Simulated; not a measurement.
**C4H8O (tetrahydrofuran): SVWN5/6-31G(d) (spherical functions)**

What is the electronic atomisation energy of C4H8O (tetrahydrofuran) at SVWN5/6-31G* (spherical functions)? 

The results are computed with an electronic-structure code.

47 further runs of the same task are left out: 47 set aside as unsound or not needed. Runs told in other sessions of the task aren't counted.

## Step 1: Starting point

The species is C4H8O (13 atoms), meant as a singlet with charge 0. SMILES: `C1CCOC1`. The shape is that of a PBE0-D4/def2-TZVP optimisation. This is one conformer, not always the lowest.

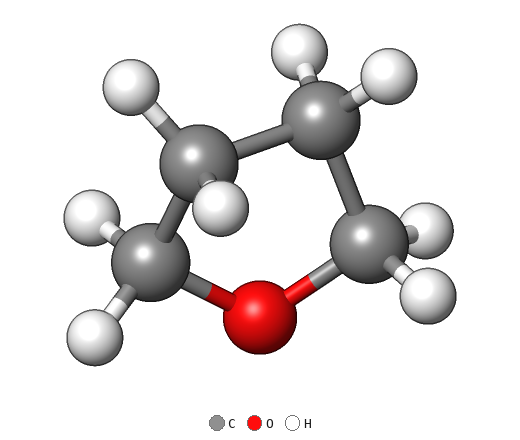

Viewed from a chosen angle; carbon grey, oxygen red, hydrogen white.

## Step 2: The energy at SVWN5/6-31G(d) (spherical functions)

Input file run.yaml:

```yaml
crystal:
  periodic: [false, false, false]
  atoms:
    - {symbol: C, position_ang: [-0.782950, 0.641660, 0.343720]}
    - {symbol: C, position_ang: [-0.186440, -0.683620, 0.800510]}
    - {symbol: C, position_ang: [0.532690, -1.139000, -0.459130]}
    - {symbol: O, position_ang: [0.953930, 0.041290, -1.126760]}
    - {symbol: C, position_ang: [0.323430, 1.176090, -0.551550]}
    - {symbol: H, position_ang: [-1.026680, 1.317900, 1.164350]}
    - {symbol: H, position_ang: [-1.693370, 0.467510, -0.236840]}
    - {symbol: H, position_ang: [-0.930580, -1.402640, 1.146090]}
    - {symbol: H, position_ang: [0.529740, -0.517830, 1.610350]}
    - {symbol: H, position_ang: [1.409050, -1.759740, -0.253660]}
    - {symbol: H, position_ang: [-0.142230, -1.707370, -1.113280]}
    - {symbol: H, position_ang: [-0.045950, 1.819240, -1.354950]}
    - {symbol: H, position_ang: [1.059360, 1.746510, 0.031140]}
basis:
  gaussian:
    orbitals: 6-31G_st_-spherical.json
hamiltonian:
  xc: {name: SVWN5}
output: {orbitals: {seedname: orbitals}}
accuracy: high
```

The basis set 6-31G* is read from a file made from the Basis Set Exchange's data (not shown).

Launch:

```console
$ dft run run.yaml --threads 1 --pin off --max-ram 3480MiB --events-out events.jsonl --progress --plain --runs-dir runs
```

Output:

```text
Warning: RAYON_NUM_THREADS=1 ignored (pool sized by the plan → 1); use --threads N
Functional definition: SVWN5
  name "SVWN5"
  exchange = slater_x
  correlation = vwn5_c
2212 factors; integrals over basis functions are off by at most 3.6e-9 eV
mean field evaluation 1: about -6260.4973 eV, gradient 6.2e1 eV
mean field evaluation 2: about -6248.0157 eV, gradient 9.6e1 eV
mean field evaluation 4: about -6269.9738 eV, gradient 6.3e0 eV
mean field evaluation 8: about -6270.0306 eV, gradient 3.9e-2 eV
mean field evaluation 16: about -6270.0306 eV, gradient 5.5e-6 eV
mean field -6270.03062493 eV, -230.4193754868 hartree, gradient 4.1e-8 eV, S^2 0.000000; 0 other end points of the search recorded, 0 dependent functions left out
reference -6270.03062730 eV, -230.4193755740 hartree; 20, 20 occupied and 66, 66 virtual orbitals, 2212 factors
Total energy: -6270.03062730 eV, -230.4193755740 hartree
```

It took 2.9 s on 1 thread of Intel Xeon 6975P-C (Granite Rapids), shared host; peak memory 0.26 GiB.

## Step 3: The C atom, same level

Input file input.yaml:

```yaml
basis:
  gaussian: {orbitals: 6-31G_st_-spherical.json}
crystal:
  periodic: [false, false, false]
  atoms:
    - symbol: C
      position_ang: [0.000000, 0.000000, 0.000000]
magnetization: {spin_polarized: true, initial_magnetization: 2}
hamiltonian: {xc: {name: SVWN5}}
accuracy: high
```

The basis set 6-31G* is read from a file made from the Basis Set Exchange's data (not shown).

Run the same way, it converges to -37.45018 Eh (log not shown).

## Step 4: The H atom, same level

Input file run.yaml:

```yaml
crystal:
  periodic: [false, false, false]
  atoms:
    - symbol: H
      position_ang: [0.000000, 0.000000, 0.000000]
basis:
  gaussian: {orbitals: "6-31G*"}
magnetization: {spin_polarized: true, initial_magnetization: 1}
hamiltonian: {xc: {name: SVWN5}}
accuracy: high
```

Run the same way, it converges to -0.47604 Eh (log not shown).

## Step 5: The O atom at the same level

Input file run.yaml:

```yaml
crystal:
  periodic: [false, false, false]
  atoms:
    - {symbol: O, position_ang: [0.000000, 0.000000, 0.000000]}
basis:
  gaussian:
    orbitals: 6-31G_st_-spherical.json
hamiltonian:
  xc: {name: SVWN5}
accuracy: high
magnetization:
  spin_polarized: true
  initial_magnetization: 2
```

The basis set 6-31G* is read from a file made from the Basis Set Exchange's data (not shown).

Run the same way, it converges to -74.48571 Eh (log not shown).

## Step 6: Summary of results

Level: SVWN5/6-31G* (spherical functions).

```
                     quantity          value
       molecule: total energy  -230.41938 Eh
        molecule: HOMO energy       -5.10 eV
        molecule: LUMO energy        1.57 eV
      molecule: HOMO–LUMO gap        6.67 eV
         C atom: total energy   -37.45018 Eh
                 C atom: ⟨S²⟩          2.001
         H atom: total energy    -0.47604 Eh
                 H atom: ⟨S²⟩          0.750
         O atom: total energy   -74.48571 Eh
                 O atom: ⟨S²⟩          2.002
electronic atomisation energy      63.256 eV
```

In words: Taking the molecule apart into free atoms costs 63.26 eV (1459 kcal/mol), before zero-point energy and without spin-orbit coupling.
